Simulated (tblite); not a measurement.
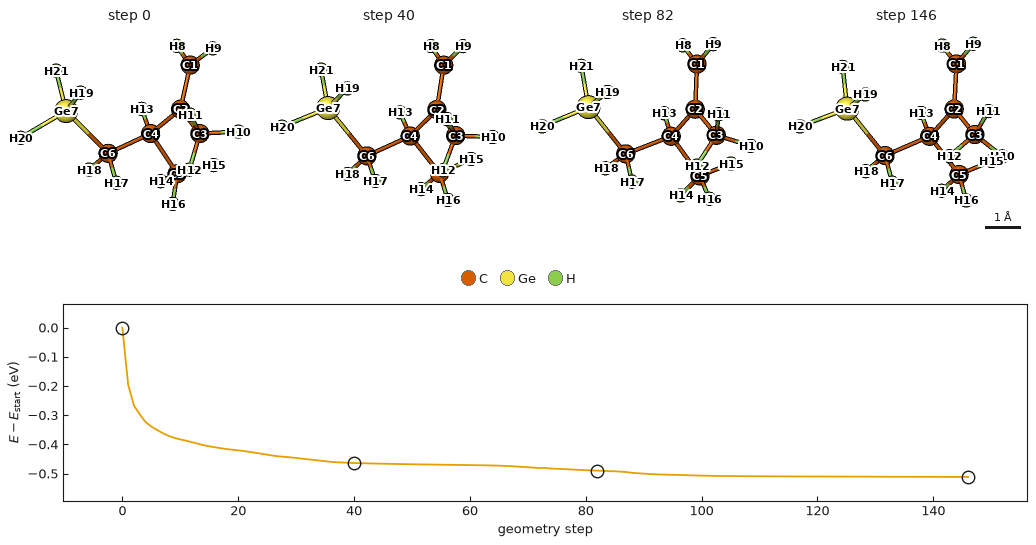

Frames of a relaxation of C6H14Ge, marked on the history of the run. A ball-and-stick model, seen from a free direction.

Theory: GFN2-xTB geometry optimisation, gas phase (tblite 0.8.0). 

### What happens along the run?

Over 146 geometry steps the energy falls by 0.511 eV. The largest move after the best rigid fit is that of H10, 0.86 Å. By element the largest moves are H 0.86 Å, C 0.34 Å, Ge 0.14 Å. Some distances before and after: Ge7–H20 1.564 → 1.500 Å, Ge7–H21 1.556 → 1.493 Å, C4–C6 1.484 → 1.532 Å, C6–Ge7 1.926 → 1.972 Å. Among the angles between lasting bonds that change: C2–C4–C6 116.4° → 110.3°, C4–C5–H14 104.9° → 110.0°, C5–C4–C6 105.7° → 110.6°. Among other motions, groups turn about C2–C3 by about 55°. The run took 1.8 s on 1 thread of Arm Neoverse N1, with other jobs on the host. From step 0 to 40: H16 moves most (0.49 Å), energy −0.464 eV. From step 40 to 82: H11 moves most (0.42 Å), energy −0.026 eV. From step 82 to 146: H12 moves most (0.43 Å), energy −0.022 eV.
